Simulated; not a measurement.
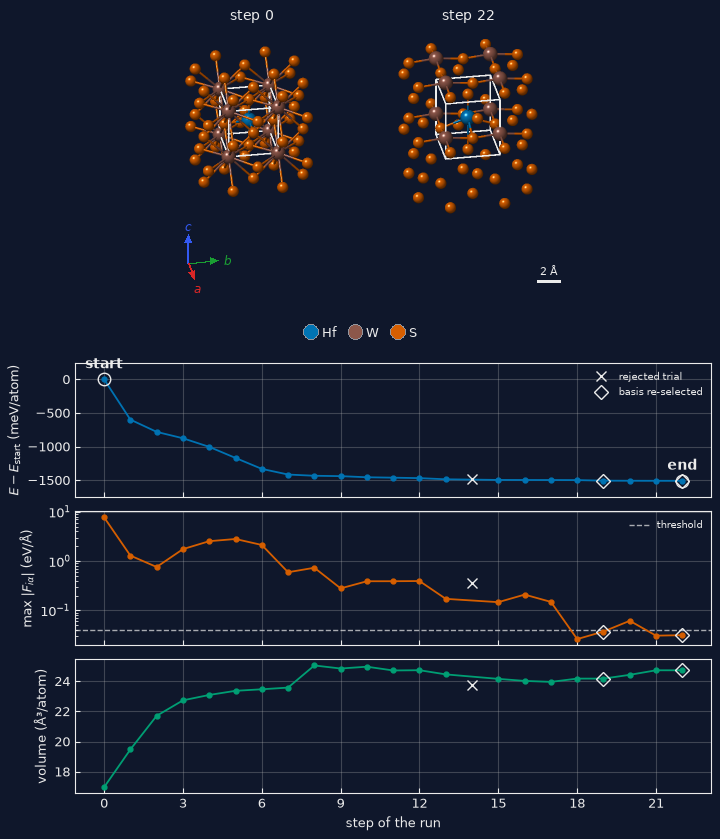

First and last geometry of a relaxation of solid HfWS₃ (built on the tetragonal perovskite type) (coarse preliminary run), with the history of the run. A ball-and-stick model of the cell of the calculation, seen from a free direction.

Case: tetragonal perovskite type (P4mm, No. 99).

Method: DFT PBE, scalar-relativistic, plane waves, PAW. (plane-wave cutoff 420 eV; k-point mesh 4 × 4 × 4; occupations gaussian; smearing width 0.1 eV; collinear spin; cell and atoms relaxed; force threshold 0.04 eV/Å; at most 70 steps)

**Read the history and describe the run.**

It converged. Over 19 accepted moves (22 points after the start) the energy falls by 1509 meV per atom. The largest force component goes from 7.7 to 0.032 eV/Å. Pressure: 47.91 GPa at the start and 0.03 GPa at the end. The line search rejected the trial step at point 14 of the run, counted from 0. The SCF was repeated twice at an unchanged geometry on a basis and grid sized afresh for the cell, which shifted the energy by 8.6 meV per atom at most. The largest move relative to the cell is that of the W atom, 2.04 Å along +c. By element the largest moves are W 2.04 Å, S 0.80 Å, Hf 0.12 Å. The volume changes by +45.7 %, with a = b 4.376 → 4.800 Å (+9.7 %), c 4.431 → 5.366 Å (+21.1 %). Some distances before and after: S–W 3.161 → 6.100 Å, S–W 3.096 → 4.217 Å, Hf–S 2.393 → 3.103 Å, S–W 3.067 → 2.412 Å. Near contacts open, among them: S–W (3.10 → 4.22 Å), S–W (3.16 → 6.10 Å). Bond angles that change, for instance: W–S–W 91.0° → 168.4°, S–W–S 91.0° → 168.4°, Hf–S–Hf 173.0° → 141.3°. The space group stays P4mm (No. 99). The run took 6.3 min on 1 thread of Arm Neoverse V1 (shared host), peak memory 0.45 GiB.

```json
{"step": "0", "E − E(0), meV/atom": "0.00", "largest force component, eV/Å": "7.7290", "pressure, GPa": "47.91", "volume, Å³/atom": "16.969", "note": ""}
{"step": "1", "E − E(0), meV/atom": "-598.86", "largest force component, eV/Å": "1.2955", "pressure, GPa": "19.21", "volume, Å³/atom": "19.473", "note": ""}
{"step": "2", "E − E(0), meV/atom": "-781.21", "largest force component, eV/Å": "0.7600", "pressure, GPa": "6.24", "volume, Å³/atom": "21.704", "note": ""}
{"step": "3", "E − E(0), meV/atom": "-875.98", "largest force component, eV/Å": "1.7505", "pressure, GPa": "1.80", "volume, Å³/atom": "22.731", "note": ""}
{"step": "4", "E − E(0), meV/atom": "-1003.98", "largest force component, eV/Å": "2.5366", "pressure, GPa": "0.63", "volume, Å³/atom": "23.088", "note": ""}
{"step": "5", "E − E(0), meV/atom": "-1168.67", "largest force component, eV/Å": "2.8100", "pressure, GPa": "0.17", "volume, Å³/atom": "23.363", "note": ""}
{"step": "6", "E − E(0), meV/atom": "-1331.14", "largest force component, eV/Å": "2.1277", "pressure, GPa": "0.34", "volume, Å³/atom": "23.464", "note": ""}
{"step": "7", "E − E(0), meV/atom": "-1415.38", "largest force component, eV/Å": "0.5952", "pressure, GPa": "2.05", "volume, Å³/atom": "23.576", "note": ""}
{"step": "8", "E − E(0), meV/atom": "-1433.56", "largest force component, eV/Å": "0.7336", "pressure, GPa": "-1.56", "volume, Å³/atom": "25.044", "note": ""}
{"step": "9", "E − E(0), meV/atom": "-1439.28", "largest force component, eV/Å": "0.2802", "pressure, GPa": "-0.21", "volume, Å³/atom": "24.841", "note": ""}
{"step": "10", "E − E(0), meV/atom": "-1455.81", "largest force component, eV/Å": "0.3909", "pressure, GPa": "-1.61", "volume, Å³/atom": "24.962", "note": ""}
{"step": "11", "E − E(0), meV/atom": "-1461.99", "largest force component, eV/Å": "0.3915", "pressure, GPa": "0.05", "volume, Å³/atom": "24.711", "note": ""}
{"step": "12", "E − E(0), meV/atom": "-1468.79", "largest force component, eV/Å": "0.3947", "pressure, GPa": "-0.03", "volume, Å³/atom": "24.729", "note": ""}
{"step": "13", "E − E(0), meV/atom": "-1486.00", "largest force component, eV/Å": "0.1718", "pressure, GPa": "-1.09", "volume, Å³/atom": "24.452", "note": ""}
{"step": "14", "E − E(0), meV/atom": "-1482.04", "largest force component, eV/Å": "0.3680", "pressure, GPa": "0.21", "volume, Å³/atom": "23.724", "note": "rejected"}
{"step": "15", "E − E(0), meV/atom": "-1495.56", "largest force component, eV/Å": "0.1472", "pressure, GPa": "-0.20", "volume, Å³/atom": "24.155", "note": ""}
{"step": "16", "E − E(0), meV/atom": "-1496.45", "largest force component, eV/Å": "0.2095", "pressure, GPa": "0.04", "volume, Å³/atom": "24.020", "note": ""}
{"step": "17", "E − E(0), meV/atom": "-1496.85", "largest force component, eV/Å": "0.1490", "pressure, GPa": "1.07", "volume, Å³/atom": "23.955", "note": ""}
{"step": "18", "E − E(0), meV/atom": "-1497.96", "largest force component, eV/Å": "0.0262", "pressure, GPa": "-0.02", "volume, Å³/atom": "24.172", "note": ""}
{"step": "19", "E − E(0), meV/atom": "-1506.52", "largest force component, eV/Å": "0.0374", "pressure, GPa": "0.49", "volume, Å³/atom": "24.172", "note": "same geometry, new basis"}
{"step": "20", "E − E(0), meV/atom": "-1507.84", "largest force component, eV/Å": "0.0617", "pressure, GPa": "0.18", "volume, Å³/atom": "24.422", "note": ""}
{"step": "21", "E − E(0), meV/atom": "-1508.63", "largest force component, eV/Å": "0.0308", "pressure, GPa": "0.04", "volume, Å³/atom": "24.724", "note": ""}
{"step": "22", "E − E(0), meV/atom": "-1508.73", "largest force component, eV/Å": "0.0315", "pressure, GPa": "0.03", "volume, Å³/atom": "24.724", "note": "same geometry, new basis"}
```
